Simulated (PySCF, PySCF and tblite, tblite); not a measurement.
# C₆H₁₂NSi₂−: a path driven as pyramidal inversion, and NMR exchange

How fast is pyramidal inversion in C₆H₁₂NSi₂− (`C#C[Si-]([SiH3])N1CCCC1`), and when do the exchanging lines merge?

Programs: PySCF 2.14.0 with density-fitted response routines of our own, and tblite 0.8.0. All values are computed, except where a source is named. Atoms count from 0 throughout.

### Step 1. The molecule as given

21 atoms, charge -1, multiplicity 1; geometry from: force field or distance geometry start.

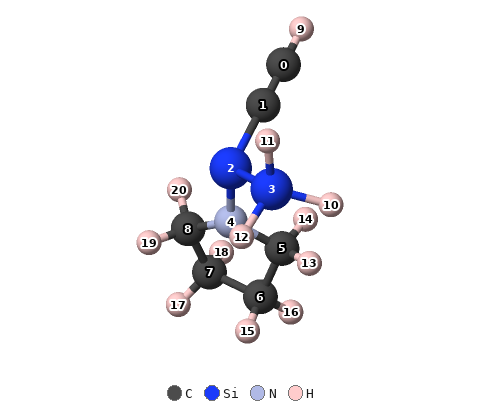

The starting geometry (carbon dark grey, silicon blue, nitrogen light blue, hydrogen pink), atoms numbered.

### Step 2. GFN2-xTB relaxation, start minimum

The job: settings as JSON, then the geometry in Å.

```
{"job": {"xc": "GFN2-xTB", "basis": "xTB", "kind": "relax"}, "charge": -1, "multiplicity": 1}
C      1.753800     3.205300     0.655000
C      1.575900     2.034400     0.808400
Si     1.316000     0.195800     1.068800
Si     3.133100    -1.017400     0.357000
N     -0.187100    -0.256400     0.356400
C     -0.461300    -0.216300    -1.096900
C     -1.815200    -0.869200    -1.229000
C     -2.558400    -0.338000    -0.018500
C     -1.479900    -0.118400     1.029400
H      1.882600     4.253300     0.513600
H      3.339700    -0.889600    -1.104500
H      4.364600    -0.575100     1.065400
H      2.940600    -2.468100     0.684400
H      0.293900    -0.763500    -1.683700
H     -0.497800     0.828600    -1.453900
H     -1.724800    -1.962200    -1.148200
H     -2.312200    -0.622500    -2.164400
H     -3.340700    -1.042600     0.315700
H     -3.046600     0.612900    -0.269000
H     -1.568700    -0.859000     1.833700
H     -1.616400     0.884900     1.479700
```

On the command line:

```
> OMP_NUM_THREADS=1 python ens_run.py task.json out
```

This one command runs the whole study; its stages follow in the order run.

Standard output:

```text
step      E/eV     max force
  0    -691.70428    2.175
  1    -691.81287    3.864
  2    -691.94351    1.686
  3    -692.03875    1.069
  4    -692.19724    0.549
  5    -692.21911    0.462
  6    -692.24801    0.420
  7    -692.26122    0.398
  8    -692.27373    0.364
  9    -692.28193    0.299
 10    -692.29036    0.304
 11    -692.29949    0.393
 12    -692.31133    0.358
 13    -692.32103    0.297
 14    -692.32756    0.223
 15    -692.33177    0.115
 16    -692.33403    0.103
 17    -692.33517    0.077
 18    -692.33594    0.065
 19    -692.33669    0.072
 20    -692.33759    0.086
 21    -692.33861    0.096
 22    -692.33977    0.100
 23    -692.34097    0.093
 24    -692.34200    0.080
 25    -692.34281    0.090
 26    -692.34350    0.067
 27    -692.34419    0.065
 28    -692.34507    0.078
 29    -692.34624    0.103
 30    -692.34778    0.124
 31    -692.34964    0.120
 32    -692.35157    0.103
 33    -692.35307    0.082
 34    -692.35409    0.090
 35    -692.35498    0.086
 36    -692.35596    0.098
 37    -692.35710    0.102
 38    -692.35830    0.086
 39    -692.35941    0.079
 40    -692.36045    0.075
 41    -692.36149    0.072
 42    -692.36261    0.075
 43    -692.36390    0.090
 44    -692.36531    0.102
 45    -692.36669    0.097
 46    -692.36786    0.078
 47    -692.36881    0.079
 48    -692.36969    0.090
 49    -692.37059    0.075
 50    -692.37136    0.067
 51    -692.37191    0.044
 52    -692.37220    0.090
 53    -692.37262    0.054
 54    -692.37305    0.041
 55    -692.37353    0.060
 56    -692.37414    0.067
 57    -692.37485    0.069
 58    -692.37562    0.061
 59    -692.37635    0.059
 60    -692.37709    0.059
 61    -692.37796    0.086
 62    -692.37913    0.088
 63    -692.38057    0.091
 64    -692.38196    0.084
 65    -692.38294    0.141
 66    -692.38353    0.257
 67    -692.38450    0.082
 68    -692.38558    0.115
 69    -692.38643    0.113
 70    -692.38674    0.220
 71    -692.38787    0.084
 72    -692.38854    0.065
 73    -692.38984    0.063
 74    -692.39037    0.057
 75    -692.39121    0.052
 76    -692.39167    0.043
 77    -692.39214    0.042
 78    -692.39252    0.044
 79    -692.39281    0.033
 80    -692.39299    0.030
 81    -692.39312    0.037
 82    -692.39323    0.023
 83    -692.39333    0.018
 84    -692.39339    0.010
 85    -692.39340    0.010
 86    -692.39343    0.009
 87    -692.39345    0.008
 88    -692.39347    0.009
 89    -692.39348    0.007
 90    -692.39349    0.009
 91    -692.39350    0.009
 92    -692.39351    0.007
 93    -692.39352    0.007
 94    -692.39353    0.007
 95    -692.39354    0.009
 96    -692.39356    0.012
 97    -692.39359    0.014
 98    -692.39362    0.014
 99    -692.39366    0.015
100    -692.39370    0.013
101    -692.39374    0.013
102    -692.39378    0.015
103    -692.39383    0.019
104    -692.39388    0.018
105    -692.39393    0.016
106    -692.39397    0.015
107    -692.39399    0.011
108    -692.39401    0.008
109    -692.39402    0.009
110    -692.39403    0.009
111    -692.39405    0.011
112    -692.39406    0.009
113    -692.39407    0.007
114    -692.39408    0.006
115    -692.39408    0.007
116    -692.39409    0.007
117    -692.39410    0.008
118    -692.39411    0.007
119    -692.39412    0.006
120    -692.39412    0.006
121    -692.39413    0.007
122    -692.39413    0.008
123    -692.39414    0.007
124    -692.39414    0.006
125    -692.39415    0.008
126    -692.39416    0.006
127    -692.39416    0.005
128    -692.39417    0.006
129    -692.39417    0.012
130    -692.39417    0.010
131    -692.39418    0.006
132    -692.39419    0.006
133    -692.39420    0.006
134    -692.39421    0.007
135    -692.39421    0.007
136    -692.39422    0.006
137    -692.39423    0.006
138    -692.39423    0.005
139    -692.39424    0.006
140    -692.39425    0.006
141    -692.39425    0.005
142    -692.39425    0.005
143    -692.39426    0.005
144    -692.39426    0.004
145    -692.39426    0.002
```

It took 1.1 s on 1 thread of Arm Neoverse V2, shared host.

Gain 0.690 eV; displacement 0.39 Å root mean square.

### Step 3. Relaxed scan, inversion

The job: settings as JSON, then the geometry in Å.

```
{"job": {"xc": "GFN2-xTB", "basis": "xTB", "coordinate": [["t", [4, 1, 3, 2], 0.3333333333333333], ["t", [1, 3, 4, 2], 0.3333333333333333], ["t", [3, 4, 1, 2], 0.3333333333333333]], "kind": "drive"}, "charge": -1, "multiplicity": 1}
C      1.352590     2.975966     0.610318
C      1.471410     1.789675     0.803738
Si     1.300061    -0.018649     1.337677
Si     2.990630    -1.006199     0.231949
N     -0.197735    -0.441813     0.455607
C     -0.319478    -0.278618    -0.961280
C     -1.776211    -0.672644    -1.273561
C     -2.515594    -0.398120     0.047381
C     -1.401562     0.105123     0.984518
H      1.304195     4.014037     0.407899
H      3.584559    -1.083048    -1.141112
H      4.194904    -0.579244     0.998099
H      2.961367    -2.467177     0.529308
H      0.409810    -0.902854    -1.484359
H     -0.157606     0.774217    -1.273155
H     -1.833429    -1.730999    -1.534294
H     -2.183833    -0.094051    -2.105058
H     -2.957110    -1.315154     0.441281
H     -3.310710     0.340821    -0.068974
H     -1.535339    -0.210035     2.021844
H     -1.389839     1.215708     0.971704
```

Standard output:

```text
point  coordinate     E/eV
  0    -35.700     -692.29738
  1    -25.900     -692.04283
  2    -15.300     -691.70346
  3     -2.200     -691.32722
  4     15.200     -691.64707
  5     25.900     -691.99078
  6     35.700     -692.24698
  7     44.000     -692.34569
```

Run time: 3.2 s. Hardware: 1 thread of Arm Neoverse V2, shared host.

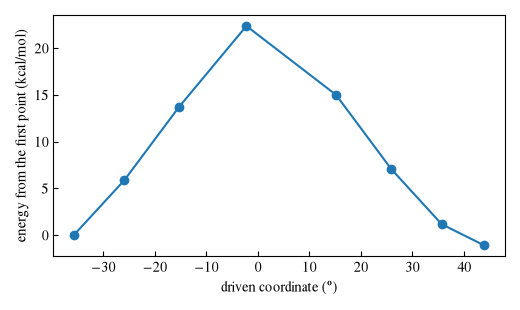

Energy along the scan.

### Step 4. Nudged elastic band, leg 1

The job, as its differences from that of step 3:

```diff
@@ -1,2 +1,2 @@
-{"job": {"xc": "GFN2-xTB", "basis": "xTB", "coordinate": [["t", [4, 1, 3, 2], 0.3333333333333333], ["t", [1, 3, 4, 2], 0.3333333333333333], ["t", [3, 4, 1, 2], 0.3333333333333333]], "kind": "drive"}, "charge": -1, "multiplicity": 1}
+{"job": {"xc": "GFN2-xTB", "basis": "xTB", "kind": "neb"}, "charge": -1, "multiplicity": 1}
 C      1.352590     2.975966     0.610318
```

Standard output:

```text
image   E - E0 / eV
  0       0.0000
  1       0.0516
  2       0.1825
  3       0.3966
  4       0.0591
  5       0.0151
  6      -0.0000
```

Wall time 7.8 s (1 thread of Arm Neoverse V2, shared host); peak memory 0.2 GiB.

The run did not converge, so its numbers are no properties of the molecule.

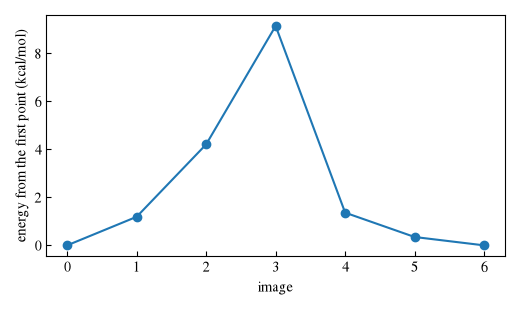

Energy along the band.

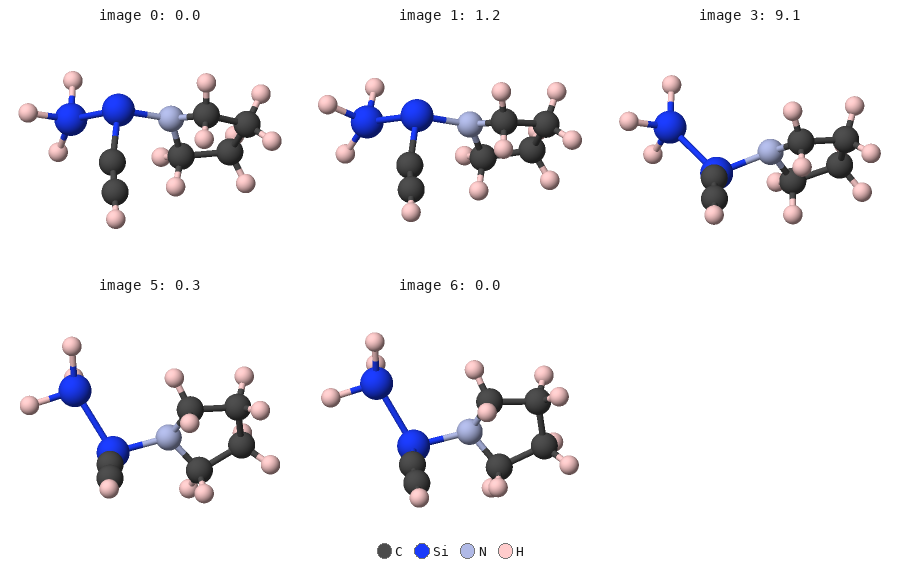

Images along the band, with energies in kcal/mol.

### Step 5. Saddle search, leg 1

The job: settings as JSON, then the geometry in Å.

```
{"job": {"xc": "GFN2-xTB", "basis": "xTB", "kind": "saddle"}, "charge": -1, "multiplicity": 1}
C      1.439695     3.286325     0.962801
C      1.482157     2.083559     0.765932
Si     1.490030     0.293989     0.463602
Si     3.139480    -1.164011     0.417875
N     -0.112333    -0.330993     0.045568
C     -0.549696    -0.272647    -1.318952
C     -1.987614    -0.814766    -1.287029
C     -2.467770    -0.468227     0.132970
C     -1.225861     0.153431     0.799372
H      1.375952     4.255577     1.374909
H      3.850384    -1.666456    -0.820561
H      4.261389    -0.541561     1.147995
H      2.857048    -2.460862     1.080932
H      0.115102    -0.863768    -1.953877
H     -0.566316     0.765054    -1.707995
H     -1.988700    -1.895434    -1.438714
H     -2.612574    -0.359876    -2.058080
H     -2.784078    -1.364809     0.668327
H     -3.304087     0.233468     0.122951
H     -1.111140    -0.124865     1.848659
H     -1.301070     1.256873     0.753312
```

Standard output:

```text
step      E/eV     max force
  0    -691.32722   1.0118
  1    -691.30549   0.5876
  2    -691.30126   0.2386
  3    -691.30436   0.1291
  4    -691.30697   0.3027
  5    -691.30716   0.0465
  6    -691.31021   0.0636
  7    -691.31162   0.0355
  8    -691.31305   0.2085
  9    -691.31297   0.0294
 10    -691.31417   0.0255
 11    -691.31567   0.0122
 12    -691.31720   0.0350
 13    -691.31629   0.0083
 14    -691.31714   0.0092
 15    -691.31784   0.0168
 16    -691.31849   0.0099
 17    -691.31919   0.0217
 18    -691.31973   0.0195
 19    -691.31999   0.0634
 20    -691.32002   0.0164
 21    -691.32028   0.0185
 22    -691.32044   0.0151
 23    -691.32049   0.0130
 24    -691.32050   0.0150
 25    -691.32045   0.0284
 26    -691.32051   0.0000
lowest wavenumbers (cm-1): -408.3 29.0 50.7 69.9 83.8 95.4
```

Wall time 12 s (1 thread of Arm Neoverse V2, shared host); peak memory 0.2 GiB.

Point group Cs; 1 imaginary mode, 408i cm⁻¹, carried by Si2, C1, Si3. Steps downhill from it reached both ends.

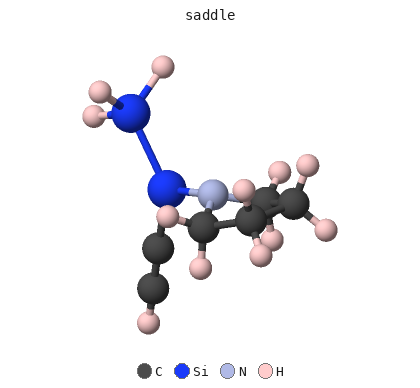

The saddle point.

[end of part 1 of 2]
